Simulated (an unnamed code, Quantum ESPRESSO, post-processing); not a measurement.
# honeycomb BP, 1 layer in an electric field, part 5 of 6

Aim: how honeycomb BP, 1 layer screens a field along its normal, and what the field does to its bands.

Quantum ESPRESSO 7.5; plane-wave DFT, RPBE, GBRV ultrasoft pseudopotentials made under PBE; geometry and cross-check by the unnamed code with PAW datasets.

So far. Step 13 (Bands along a path: field -0.2 V/Å): Along this path the valence top lies at K and the conduction bottom at K. Step 14 (Valence density): The density integrates to 8.000 electrons, as the 8 of the input ask.

## Step 16: Charge moved by a field of 0.2 V/Å

Read from the output:

```
largest charge moved across a plane : 0.001042 e/Å²
dipole step                         : -0.5315 eV
```

Planar mean against z:

```csv
z (Å),planar mean (e/Å³)
2,6.6e-9
3,9.1e-8
4,1.2e-6
5,1.5e-5
6,1.2e-4
7,6.6e-4
8,1.3e-4
9,-1.5e-4
10,-6.6e-4
11,-1.1e-4
12,-1.3e-5
13,-9.4e-7
14,-6.0e-8
```

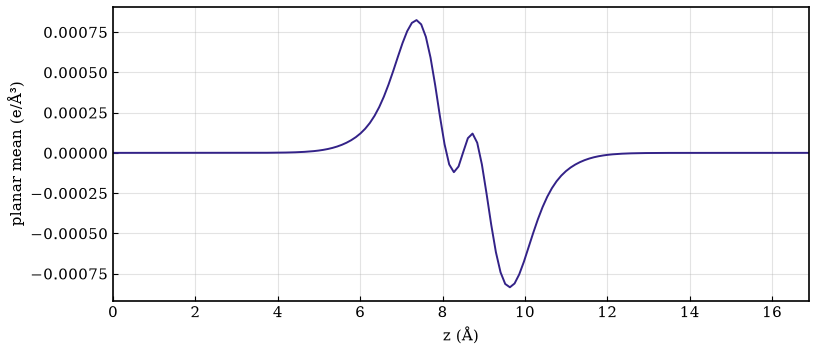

Planar mean against z.

Running integral, electrons below z against z:

```csv
z (Å),"running integral, electrons below z (e/Å²)"
2,2.7e-9
4,5.4e-7
6,6.5e-5
8,0.00104
10,3.4e-4
12,4.2e-6
14,1.8e-8
```

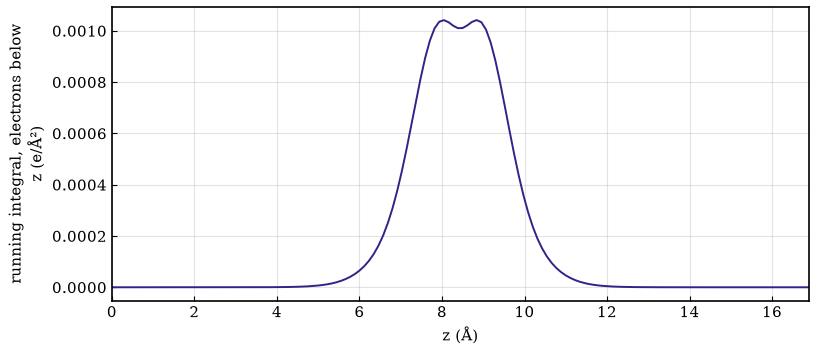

Running integral, electrons below z against z.

## Step 17: Polarisability from the dipole between 0 and 0.1 V/A

Read from the output:

* change of slope in the vacuum: 0.10000 eV/Å
* polarisability a cell: 1.892 Å³
* sheet polarisability 4πα/A: 2.657 Å

Change of the potential energy, second field less first against z:

```csv
z (Å),"change of the potential energy, second field less first (eV)"
0,-0.358
2,-0.517
4,-0.317
6,-0.119
8,-0.00352
10,0.0355
12,0.218
14,0.418
16,0.618
```

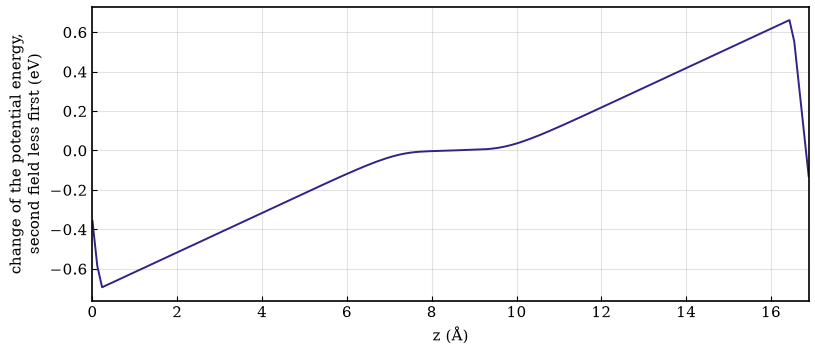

Change of the potential energy, second field less first, plotted against z.

## Step 18: Dipole against field

Table of dipole along the normal, dipole moment by applied field:

```csv
applied field (V/Å),"dipole along the normal, dipole moment (e·Å)"
-0.200,-0.0263
0.000,0
0.100,0.0131
0.200,0.0263
```

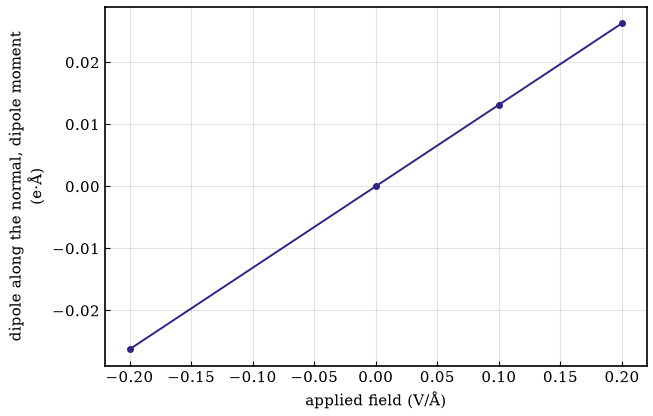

Dipole along the normal, dipole moment against applied field.

## Step 19: The same in the unnamed code: field 0.1 V/Å

As a check, the same structure is run in the unnamed code.

Level of this step: plane-wave DFT, PBE, unnamed-code PAW (unnamed code).

input.yaml

```yaml
crystal:
  lattice:
    - [3.2139854181, 0.0, 0.0]
    - [-1.606992709, 2.7833930194, 0.0]
    - [0.0, 0.0, 17.0]
  atoms:
    - { symbol: P, position: [0.6666666667, 0.3333333333, 0.5000000063] }
    - { symbol: B, position: [0.3333333333, 0.6666666667, 0.4999999937] }
kpoints:
  mp_grid: { grid: [12, 12, 1] }
hamiltonian:
  xc: pbe
scf:
  occupations: { method: fermi_dirac, width: 0.054 }
  convergence: { dr2_threshold: 1.0e-09 }
efield:
  axis: 3
  dipole_correction: true
  ramp_position: 0.97
  ramp_width: 0.04
  amplitude: 0.1
output:
  write_potential: true
  write_density: true
  volumetric_format: npy
```

Run with:

```sh
$ dft run input.yaml --threads 2 --pin off --max-ram 4096MiB --backend cpu --events-out ev --progress --plain --runs-dir out
```

Numbers of over 12 decimals in the logs are rounded to 6 here.

Output:

```text
[...]
Crystal: 2 atoms, lattice volume = 152.078 Å³
Basis set: ecut = 420 eV, 2985 PW (Γ)
Bands: 8, of which v1, the nominal top of the filled ones, is band 4 counted from 1 (3 counted from 0)
Symmetry: 6 space group operations
k-points: 19 of 144 (time reversal used)
[...]
SCF iter   1: F=—  HF=-912.503043 eV  |F-HF|=—  |Δ(HF+E_count)|=         —  Δρ=3.63e-2  dr2=2.40e0  ethr=3.10e-3  p=0.014 e·Å  D=1.67e-2 V/Å  ΔV_dip=-0.28 eV  dr2_dipole=8.08e-6  V_vac-E_F(+/−)=7.28/6.03 eV  ⟨swp⟩=7.3  Hψ=1564  notcnv=0
[...]
SCF iter   9: F=-911.684438 eV  HF=-911.684438 eV  |F-HF|=3.17e-9  |Δ(HF+E_count)|=   8.04e-9  Δρ=4.23e-7  dr2=1.63e-10  ethr=1.25e-11  p=0.013 e·Å  D=1.57e-2 V/Å  ΔV_dip=-0.27 eV  dr2_dipole=2.78e-13  V_vac-E_F(+/−)=5.27/4.00 eV  ⟨swp⟩=7.6  Hψ=972  notcnv=0
SCF 1 converged in 9 iterations: F = -911.684438 eV  dr2 = 1.63e-10
[...]
WARN: The output density's exchange-correlation potential varies sharply where the density is thin. Do not read a vacuum level from v_tot or v_xc, or from such a field of the output density. On a cell that repeats whose density bears no net charge and no dipole along the vacuum's axis use v_es (v_loc + v_h of the components); under efield.dipole_correction with no amplitude use v_es + v_field, which holds any externa [...]
SCF converged after 9 iterations
Free energy (F): -911.684438 eV
[...]
Internal energy: -911.684431 eV  (E = F + TS)
E sigma→0 (E₀):  -911.684435 eV
Entropy (-TS):   -0.000007 eV (-0.003 meV/atom)
Fermi energy:    -2.489618 eV
Dipole field:    D = 0.015698 V/Å  (p = 0.013194 e·Å, saw-weighted, corrected)
Work function:   not extracted (applied field tilts the vacuum); planar V_es + V_field profile in the machine report
[...]
--- Band table (eV; the first three rows and the last of 19) ---
[...]
```

Run time: 4.1 s. Hardware: 2 threads of AMD EPYC 7R43, shared host; peak memory 0.38 GiB.

This step gave:

- free energy: -911.6844 eV
- Fermi energy: -2.490 eV
- gap by band count: 0.8971 eV
- dipole along the normal: 0.01319 e·Å

At 0.1 V/Å the unnamed code's dipole is 0.0132 e Å against 0.0131 from pw.x, under another functional.

## Step 20: Cross-check with the unnamed code: field -0.1 V/Å

input.yaml, as its differences from the input of step 19:

```diff
@@ -20,3 +20,3 @@
   ramp_width: 0.04
-  amplitude: 0.1
+  amplitude: -0.1
 output:
```

Output:

```text
[...]
Crystal: 2 atoms, lattice volume = 152.078 Å³
Basis set: ecut = 420 eV, 2985 PW (Γ)
Bands: 8, of which v1, the nominal top of the filled ones, is band 4 counted from 1 (3 counted from 0)
Symmetry: 6 space group operations
k-points: 19 of 144 (time reversal used)
[...]
Internal energy: -911.684431 eV  (E = F + TS)
E sigma→0 (E₀):  -911.684435 eV
Entropy (-TS):   -0.000007 eV (-0.003 meV/atom)
Fermi energy:    -2.518282 eV
Dipole field:    D = -0.015698 V/Å  (p = -0.013193 e·Å, saw-weighted, corrected)
Work function:   not extracted (applied field tilts the vacuum); planar V_es + V_field profile in the machine report
[...]
--- Band table (eV; the first three rows and the last of 19) ---
[...]
[key lines of the parts left out:]
SCF converged after 9 iterations
Free energy (F): -911.684438 eV
```

It took 3.8 s on 2 threads; peak memory 0.37 GiB.

This step gave:

| Item | Value |
| --- | --- |
| Fermi energy | -2.518 eV |
| dipole along the normal | -0.01319 e·Å |

## Step 21: Dipole against field, the unnamed code

The dipole along the normal, dipole moment by applied field:

```csv
applied field (V/Å),"dipole along the normal, dipole moment (e·Å)"
-0.1000,-0.0132
0.0000,-3.2e-6
0.1000,0.0132
```

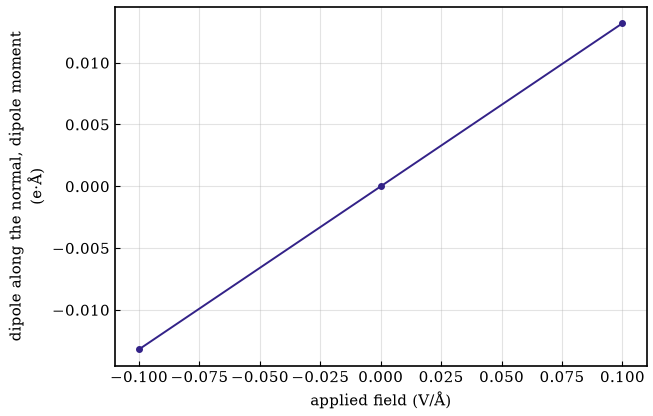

Dipole along the normal, dipole moment against applied field.

## Step 22: Self-consistent run, with K_POINTS = [6, 6, 1] and conv_thr = 1e-05

A sensitivity test on the input.

Level of this step: plane-wave DFT, RPBE, GBRV ultrasoft pseudopotentials made under PBE (Quantum ESPRESSO 7.5). input_dft overrides the functional of the files.

f1.w0.in

```
&control
  prefix = 'f1.w0'
  outdir = './out'
  pseudo_dir = './pseudo'
  calculation = 'scf'
  tprnfor = .true.
  tefield = .true.
  dipfield = .true.
/
&system
  ibrav = 0
  nat = 2
  ntyp = 2
  ecutwfc = 40
  ecutrho = 200
  input_dft = 'rpbe'
  occupations = 'smearing'
  smearing = 'fd'
  degauss = 0.004
  edir = 3
  emaxpos = 0.97
  eopreg = 0.04
  eamp = 0.00194469
/
&electrons
  conv_thr = 1e-05
  mixing_beta = 0.4
  electron_maxstep = 120
  mixing_mode = 'plain'
/
ATOMIC_SPECIES
  P   30.9738  p_pbe_v1.5.uspp.F.UPF
  B   10.8100  b_pbe_v1.4.uspp.F.UPF
CELL_PARAMETERS angstrom
  3.21398541805985 0.00000000000000 0.00000000000000
  -1.60699270902992 2.78339301943258 0.00000000000000
  0.00000000000000 0.00000000000000 17.00000000000000
ATOMIC_POSITIONS crystal
  P   0.666666666667 0.333333333333 0.500000006271
  B   0.333333333333 0.666666666667 0.499999993729
K_POINTS automatic
  6 6 1 0 0 0
```

Run with:

```sh
$ OMP_NUM_THREADS=1 mpirun -n 2 pw.x -nk 2 -in f1.w0.in > f1.w0.out
```

Output:

```text
[banner, memory and clock lines left out]
Program PWSCF v.7.5 starts
[citation notice left out]

[...]
bravais-lattice index     =            0
     lattice parameter (alat)  =       6.0736  a.u.
     unit-cell volume          =    1026.2755 (a.u.)^3
     number of atoms/cell      =            2
     number of atomic types    =            2
     number of electrons       =         8.00
     number of Kohn-Sham states=            8
     kinetic-energy cutoff     =      40.0000  Ry
     charge density cutoff     =     200.0000  Ry
     scf convergence threshold =      1.0E-05
     mixing beta               =       0.4000
     number of iterations used =            8  plain     mixing
     Exchange-correlation= RPBE
                           (   1   4  44   4   0   0   0)

[...]
PseudoPot. # 1 for P  read from file:
     ./pseudo/p_pbe_v1.5.uspp.F.UPF
     Pseudo is Ultrasoft + core correction, Zval =  5.0
     Generated by new atomic code, or converted to UPF format
     Using radial grid of  903 points,  6 beta functions with:
                l(1) =   0
                l(2) =   0
                l(3) =   1
                l(4) =   1
                l(5) =   2
                l(6) =   2
     Q(r) pseudized with  8 coefficients,  rinner =    1.300   1.300   1.300
                                                       1.300   1.300

     PseudoPot. # 2 for B  read from file:
     ./pseudo/b_pbe_v1.4.uspp.F.UPF
     Pseudo is Ultrasoft + core correction, Zval =  3.0
     Generated by new atomic code, or converted to UPF format
     Using radial grid of  781 points,  4 beta functions with:
                l(1) =   0
                l(2) =   0
                l(3) =   1
                l(4) =   1
     Q(r) pseudized with  8 coefficients,  rinner =    1.100   1.100   1.100

     atomic species   valence    mass     pseudopotential
     P                 5.00    30.97380     P ( 1.00)
     B                 3.00    10.81000     B ( 1.00)

     No symmetry found

[...]
number of k points=    20  Fermi-Dirac smearing, width (Ry)=  0.0040
[...]
Dense  grid:    49123 G-vectors     FFT dimensions: (  27,  27, 150)

     Smooth grid:    35133 G-vectors     FFT dimensions: (  25,  25, 135)

     Initial potential from superposition of free atoms

     starting charge       7.9996, renormalised to       8.0000

     negative rho (up, down):  5.349E-05 0.000E+00

     Adding external electric field

     Computed dipole along edir(3) :
        Dipole               -0.0000 Ry au,         -0.0000 Debye
        Dipole field         -0.0000 Ry au,

        E field amplitude [Ha a.u.]:  1.9447E-03
        Potential amp.        0.1199 Ry
        Total length         30.8403 bohr

     Starting wfcs are    8 randomized atomic wfcs

     Self-consistent Calculation

     iteration #  1     ecut=    40.00 Ry     beta= 0.40
     Davidson diagonalization with overlap
     ethr =  1.00E-02,  avg # of iterations =  5.1

     negative rho (up, down):  7.345E-05 0.000E+00

     Adding external electric field

     Computed dipole along edir(3) :
        Dipole                0.0265 Ry au,          0.0675 Debye
        Dipole field          0.0003 Ry au,

        E field amplitude [Ha a.u.]:  1.9447E-03
        Potential amp.        0.0999 Ry
        Total length         30.8403 bohr

     total energy              =     -21.93143068 Ry
     estimated scf accuracy    <       0.17658808 Ry

     iteration #  2     ecut=    40.00 Ry     beta= 0.40
[...]
negative rho (up, down):  9.593E-05 0.000E+00

[...]
Dipole                0.0193 Ry au,          0.0489 Debye
[...]
E field amplitude [Ha a.u.]:  1.9447E-03
[...]
total energy              =     -21.94834426 Ry
     estimated scf accuracy    <       0.02233167 Ry

     iteration #  3     ecut=    40.00 Ry     beta= 0.40
[...]
negative rho (up, down):  1.179E-04 0.000E+00

[...]
Dipole                0.0285 Ry au,          0.0726 Debye
[...]
E field amplitude [Ha a.u.]:  1.9447E-03
[...]
total energy              =     -21.94862537 Ry
     estimated scf accuracy    <       0.00447918 Ry

     iteration #  4     ecut=    40.00 Ry     beta= 0.40
[...]
negative rho (up, down):  1.251E-04 0.000E+00

[...]
Dipole                0.0209 Ry au,          0.0532 Debye
[...]
E field amplitude [Ha a.u.]:  1.9447E-03
[...]
total energy              =     -21.94913410 Ry
     estimated scf accuracy    <       0.00024447 Ry

     iteration #  5     ecut=    40.00 Ry     beta= 0.40
[...]
negative rho (up, down):  1.308E-04 0.000E+00

[...]
Dipole                0.0250 Ry au,          0.0636 Debye
[...]
E field amplitude [Ha a.u.]:  1.9447E-03
[...]
total energy              =     -21.94921603 Ry
     estimated scf accuracy    <       0.00005942 Ry

     iteration #  6     ecut=    40.00 Ry     beta= 0.40
[...]
negative rho (up, down):  1.370E-04 0.000E+00

[...]
Dipole                0.0249 Ry au,          0.0633 Debye
[...]
E field amplitude [Ha a.u.]:  1.9447E-03
[...]
End of self-consistent calculation

          k = 0.0000 0.0000 0.0000 (  4361 PWs)   bands (ev):

   -16.5715  -7.0028  -4.5831  -4.5830   0.7903   1.7543   1.7544   1.7934

          k = 0.0000 0.1925 0.0000 (  4353 PWs)   bands (ev):

   -16.1538  -6.5495  -6.3722  -5.2550   1.0556   1.4046   2.3352   2.7085

[...]
the Fermi energy is    -2.4362 ev

!    total energy              =     -21.94923001 Ry
     estimated scf accuracy    <       0.00000477 Ry
     smearing contrib. (-TS)   =      -0.00000176 Ry
     internal energy E=F+TS    =     -21.94922825 Ry

     The total energy is F=E-TS. E is the sum of the following terms:
     one-electron contribution =    -100.73264985 Ry
     hartree contribution      =      51.48729951 Ry
     xc contribution           =      -8.89610162 Ry
     ewald contribution        =      36.19231294 Ry
     electric field correction =      -0.00008923 Ry

     convergence has been achieved in   6 iterations

     negative rho (up, down):  1.370E-04 0.000E+00

     Forces acting on atoms (cartesian axes, Ry/au):

     atom    1 type  1   force =     0.00001048   -0.00001447    0.00004856
     atom    2 type  2   force =    -0.00001048    0.00001447   -0.00004856

     Total force =     0.000073     Total SCF correction =     0.000117
     SCF correction compared to forces is large: reduce conv_thr to get better values

[...]
```

The changed values were drawn from a wide range, not chosen for quality; the comparison shows what they did here together.

Beside the run it was changed from:

```csv
quantity,this run,unchanged run,difference
dipole along the normal (e·Å),0.01318,0.01314,4.2e-5
free energy (eV),-298.6345,-298.6446,0.010
SCF iterations,6,9,
```

The free energy moves by +5.1 meV an atom.

This run starts from superposed atoms, the unchanged one from a saved density, so their iteration counts don't compare.

The physical values in this table move by up to 0.32 %.

(Continued in part 6 of 6.)

[Logs are printed without paths, hosts, clocks, repeated set-up lines and the standing remarks that a program may print on its own settings, such as how far it seeks lower states.]

[Hosts, paths, dates, database ids (printed as entryN), source tags and the programs' standing remarks are cut or masked in the printed files.]

[Maps of the electrostatic potential energy from the unnamed code leave out the sawtooth potential of an applied field or a dipole correction, so their vacuum need not be flat; planar profiles and work functions include it.]
